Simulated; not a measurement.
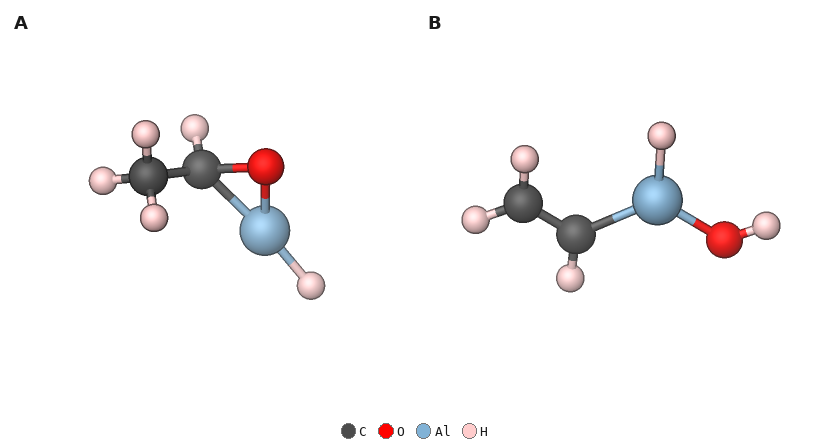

2 stationary structures of one formula. Geometries: PBE0-D4/def2-TZVP. Electronic energies: RHF-CCSD(T) (frozen core)/def2-TZVPP, without zero-point energy. No frequency run is at hand to confirm each as a minimum. Each is one conformer, not always the lowest.

**Which is lowest in energy, and by how much?**

B is lowest; A lies 175.6 kJ/mol above it.

Give E(B) − E(A) in kJ/mol at these levels too: PBE0-D4/def2-TZVP; B3LYP-D4/def2-TZVPP; PBE-D4/def2-TZVPP; r2SCAN-D4/def2-TZVPP; PBE0-D4/def2-TZVPP; ωB97M-V/def2-TZVPP; RHF-CCSD(T) (frozen core)/def2-TZVPP.

```tsv
level	E(B) − E(A) (kJ/mol)
PBE0-D4/def2-TZVP	−152.9
B3LYP-D4/def2-TZVPP	−174.3
PBE-D4/def2-TZVPP	−146.7
r2SCAN-D4/def2-TZVPP	−159.3
PBE0-D4/def2-TZVPP	−156.5
ωB97M-V/def2-TZVPP	−169.8
RHF-CCSD(T) (frozen core)/def2-TZVPP	−175.6
```

Run times: 14 timed runs behind this (inputs of 9 atoms) needed 2 to 75 s of wall time each (median 4.3 s), on 2 threads of Arm Neoverse V1 or Arm Neoverse V2. The hosts were shared, and the program was a development build.
